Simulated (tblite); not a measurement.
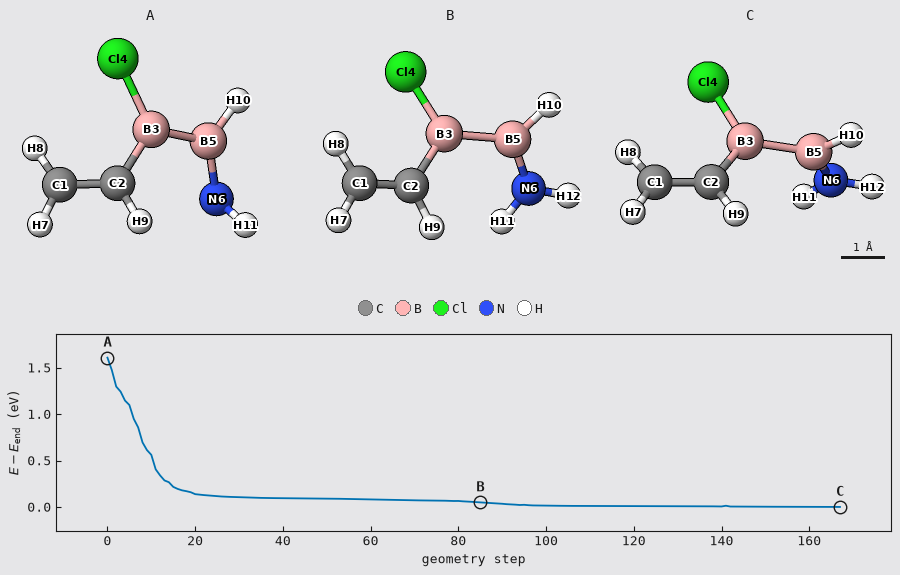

Frames of a relaxation of C2H6B2ClN, marked on the history of the run. The picture is a ball-and-stick view, seen at a tilt.

Computed with GFN2-xTB geometry optimisation, gas phase in tblite 0.8.0. 

Q: What happens along the run?

A: The largest move after the best rigid fit is that of H11, 1.95 Å. Largest moves by element: H 1.95 Å, Cl 1.22 Å, N 0.67 Å, B 0.49 Å, C 0.40 Å. Near-neighbour distances that change, for instance: B5–N6 1.500 → 1.383 Å, B3–Cl4 1.833 → 1.728 Å, N6–H11 1.034 → 1.007 Å, C1–C2 1.351 → 1.332 Å. Among the angles between lasting bonds that change: N6–B5–H10 124.7° → 115.3°, B5–N6–H11 114.8° → 123.9°, C2–C1–H7 115.4° → 122.9°. Among other motions, groups turn about B3–B5 by about 75°, C2–B3 by about 25°. Over 167 geometry steps the energy falls by 1.608 eV. The run took 1.4 s on 1 thread of Arm Neoverse N1 (shared host). From step 0 to 85: H12 moves most (1.33 Å), energy −1.559 eV. From step 85 to 167: H atoms move most (1.04 Å), energy −0.049 eV.

| step | E − E(0), eV |
| --- | --- |
| 0 | 0.0000 |
| 1 | -0.1344 |
| 2 | -0.3117 |
| 3 | -0.3661 |
| 4 | -0.4624 |
| 5 | -0.5101 |
| 6 | -0.6596 |
| 7 | -0.7510 |
| 8 | -0.9133 |
| 9 | -0.9954 |
| 10 | -1.0468 |
| 18 | -1.4383 |
| 27 | -1.4980 |
| 35 | -1.5105 |
| 43 | -1.5152 |
| 51 | -1.5184 |
| 60 | -1.5270 |
| 68 | -1.5347 |
| 76 | -1.5402 |
| 84 | -1.5563 |
| 93 | -1.5833 |
| 101 | -1.5945 |
| 109 | -1.5970 |
| 117 | -1.5980 |
| 126 | -1.5997 |
| 134 | -1.6008 |
| 142 | -1.6036 |
| 150 | -1.6058 |
| 159 | -1.6071 |
| 167 | -1.6080 |
